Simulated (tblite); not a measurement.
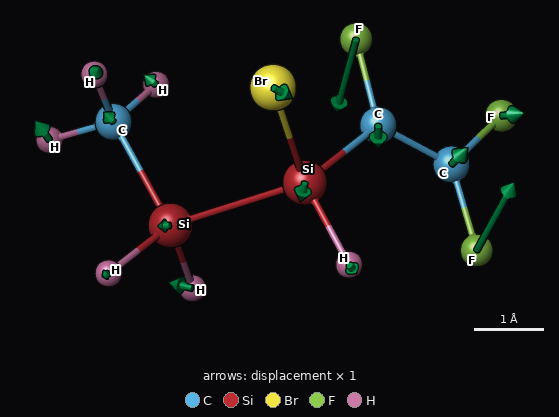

This is a relaxation of C3H6BrF3Si2. The starting structure is drawn; green arrows show the displacements, at their true length. The two geometries are superimposed by the best rigid fit.

Style: ball-and-stick. Shown from a free direction.

The calculation used tblite, GFN2-xTB geometry optimisation, gas phase. 

Q: Atoms of which element are displaced furthest, and by how much?

A: Fluorine: up to 1.55 Å, against 0.48 Å for carbon.

Q: What happened in the run?

A: After 127 geometry steps the energy has fallen by 35.5 kJ/mol. The largest moves after the best rigid fit, 1.55 Å, are those of F atoms. By element the largest moves are F 1.55 Å, C 0.48 Å, H 0.47 Å, Br 0.42 Å, Si 0.38 Å. Among the contacts that change: C–Si 1.819 → 1.905 Å, C–Si 1.845 → 1.896 Å, Br–Si 2.209 → 2.239 Å, C–F 1.351 → 1.325 Å. Among the angles between lasting bonds that change: Si–Si–H 109.4° → 125.3°, F–C–F 119.1° → 110.4°, C–C–F 119.2° → 127.9°. Among other motions, groups turn about C–Si by about 55°. The run took 2.2 s on 1 thread of Arm Neoverse N1, on a shared host.
